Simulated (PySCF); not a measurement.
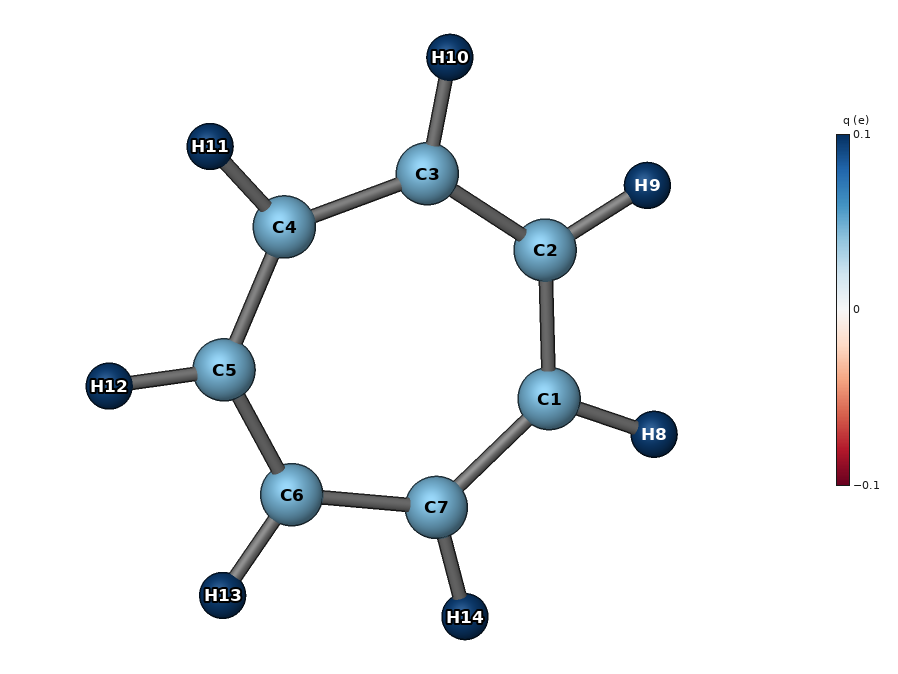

Atoms are coloured by their Hirshfeld charges. Charge +1, singlet. Computed geometry: GFN2-xTB optimisation. No frequency run is at hand to confirm it as a minimum. Method: PBE0/pcSseg-1, gas phase (PySCF 2.14.0).

List the Hirshfeld charges.

```tsv
atom	value (e)
C1	0.05
C2	0.05
C3	0.05
C4	0.05
C5	0.05
C6	0.05
C7	0.05
H8	0.10
H9	0.10
H10	0.10
H11	0.10
H12	0.10
H13	0.10
H14	0.10
```

Run time: the PBE0/pcSseg-1 NMR shielding run behind this (14 atoms in its input) took 12 s (wall time) on one thread (processor not recorded).
